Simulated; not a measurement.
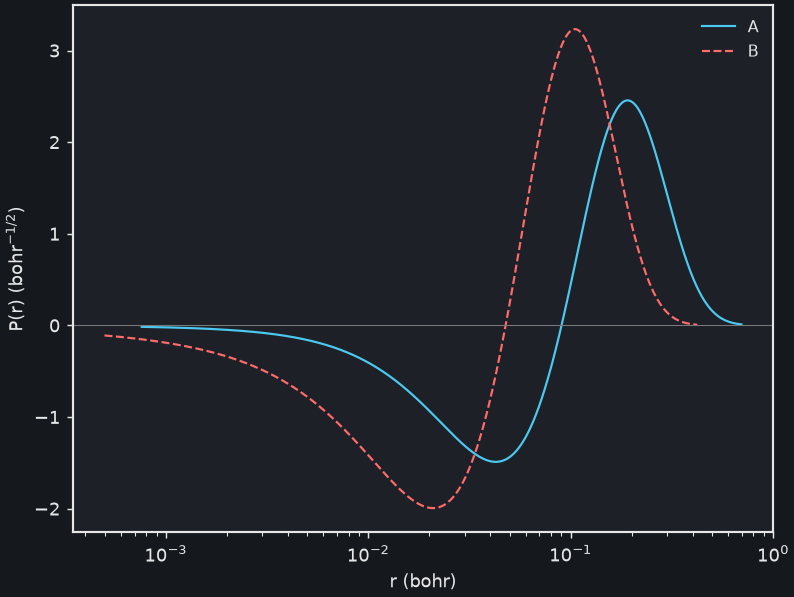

Two nuclei with the same 16 electrons, [Ne] 3s2 3p4 (3p1/2: 2, 3p3/2: 2), were computed: Dy⁵⁰⁺; Md⁸⁵⁺. Level of theory: Dirac Kohn-Sham, PBE, spin-unpolarised, spherical densities, point nucleus. Computed with the in-house radial solver.

The plot shows P(r) = r R(r) of the 3p1/2 orbital in both runs (large components where relativistic).

Which curve belongs to which run?

Answer. A is Dy⁵⁰⁺ (⟨r⟩ = 0.203 bohr, eigenvalue −4681 eV); B is Md⁸⁵⁺ (⟨r⟩ = 0.111 bohr, eigenvalue −14.14 keV). The larger nuclear charge pulls the orbital in.

Cost: two timed runs behind this took 0.05 s of wall time each, on one thread (processor not recorded).
